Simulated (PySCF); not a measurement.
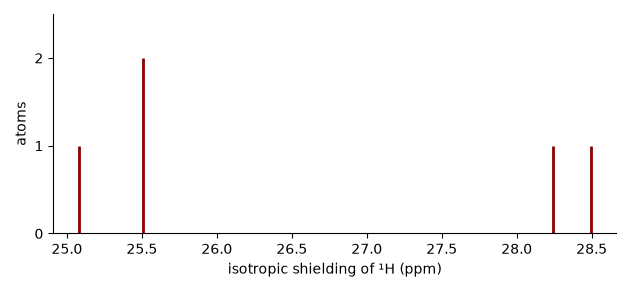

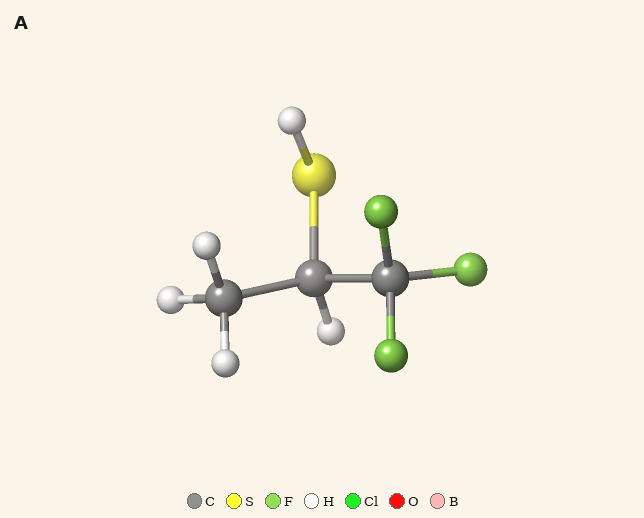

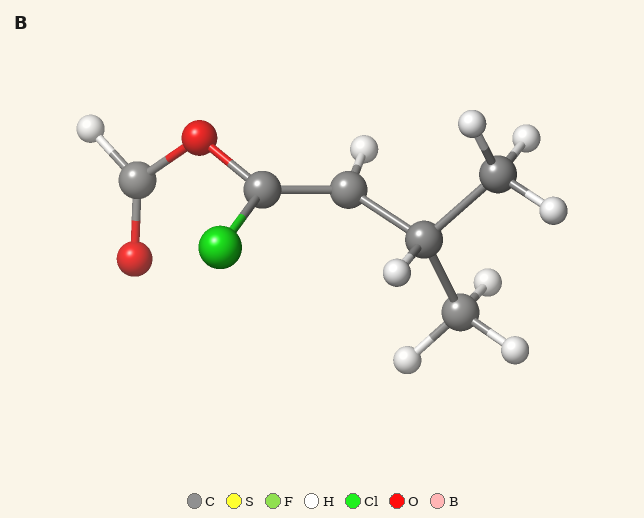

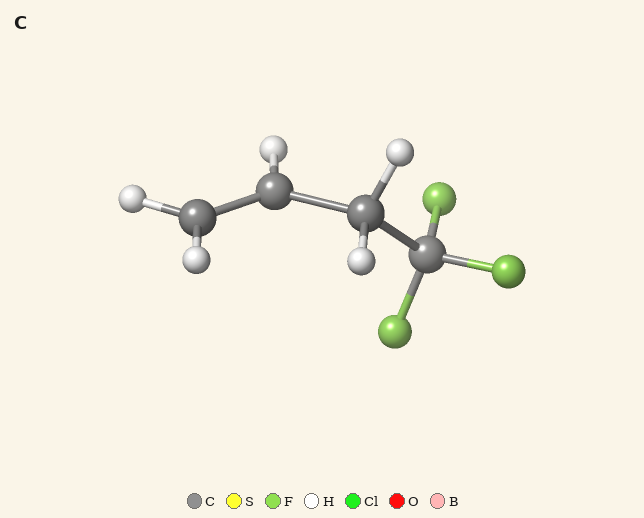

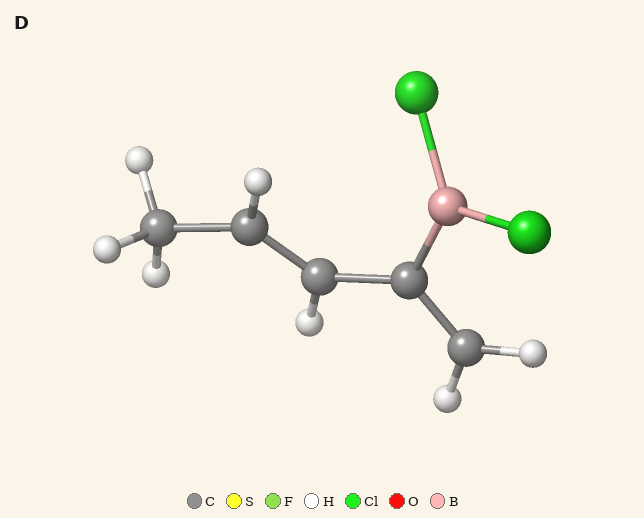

The sticks are computed shieldings of one of the molecules, for one fixed geometry (PBE0-D3(BJ)/def2-SVP) with near-equal lines merged to their mean. Low shielding means a high chemical shift. Method: GIAO PBE0/pcSseg-1 NMR shielding, non-relativistic, IEF-PCM dichloromethane (PySCF 2.14.0).

Question: Match the spectrum to a structure.

Answer: C, `C=CCC(F)(F)F`. Its 5 H atoms give lines at 25.08, 25.50 (2 atoms), 28.24, 28.49 ppm.

Cost: 4 timed runs behind this (PBE0/pcSseg-1 NMR shielding; inputs of 12 to 18 atoms) took 11 to 36 s of wall time each, on one thread of Arm Neoverse V1 or Arm Neoverse V2. The hosts were shared with other jobs.
